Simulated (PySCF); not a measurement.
System: C2H6AlF3O (Al(OMe2)F3).

```yaml
atoms:
  - { symbol: Al, position_ang: [0.2376, -0.3556, -1.7387] }
  - { symbol: O, position_ang: [-0.0003, -0.0014, 0.1207] }
  - { symbol: C, position_ang: [-1.1612, -0.4380, 0.8197] }
  - { symbol: C, position_ang: [0.9353, 0.7780, 0.8589] }
  - { symbol: H, position_ang: [-1.6913, -1.1186, 0.1432] }
  - { symbol: H, position_ang: [-1.7909, 0.4249, 1.0843] }
  - { symbol: H, position_ang: [-0.8563, -0.9811, 1.7269] }
  - { symbol: H, position_ang: [0.4927, 1.7507, 1.1224] }
  - { symbol: H, position_ang: [1.2241, 0.2316, 1.7692] }
  - { symbol: H, position_ang: [1.8093, 0.9064, 0.2098] }
  - { symbol: F, position_ang: [1.9065, -0.3571, -1.7659] }
  - { symbol: F, position_ang: [-0.4935, 0.9172, -2.5224] }
  - { symbol: F, position_ang: [-0.5813, -1.8093, -1.8059] }
```

Geometry: PBE0-D3(BJ)/def2-SVP.

The calculation used PBE0/pcSseg-1 Al:pcSseg-2, SCF density, gas phase, non-relativistic in PySCF.

> Predict the electron density and electron localisation function between the atoms.

C–O (1.42 Å): ρ at the midpoint is about 2 e/Å³, with its minimum of 1.6 e/Å³ about 0.5 Å from C; the ELF peaks at about 0.90 between the atoms, as expected for a polar covalent bond.
Al–O (1.91 Å): the density is about 0.53 e/Å³ at the midpoint; the ELF peaks at about 0.90 in the valence shell of O, 0.5 Å from its nucleus, and is about 0.55 at the midpoint.
C–H (1.10 Å): ρ at the midpoint is about 2.1 e/Å³; the ELF climbs to about 1 towards the hydrogen, as it does in any bond to H: a covalent bond by its length.

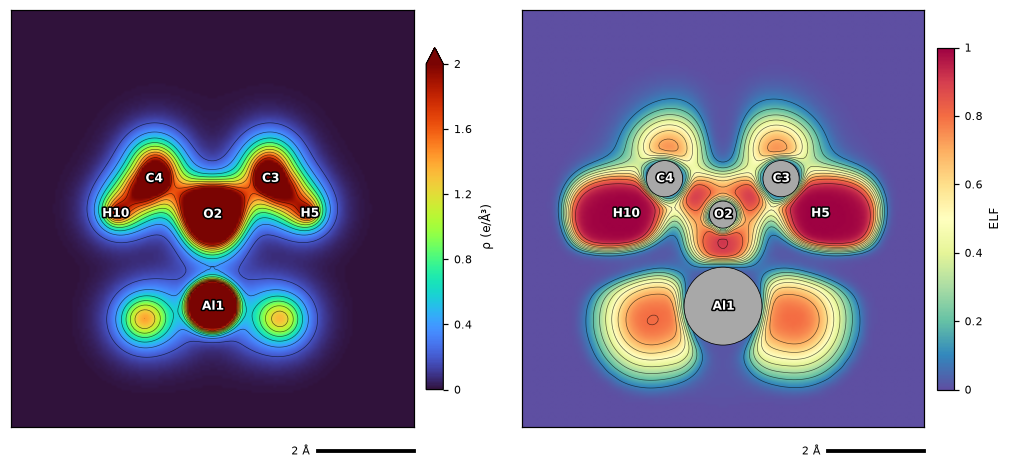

Computed electron density and electron localisation function on the plane of atoms C3, O2 and C4, in this order. Grey discs cover the atomic cores in the ELF map. 

Time and hardware: the PBE0/pcSseg-1 Al:pcSseg-2 NMR shielding run behind this (13 atoms in its input) took 49 s (wall time) on one thread of Intel Xeon at 2.7 GHz, with a peak memory of 1 GiB. The host was shared with other jobs, which can slow a run.
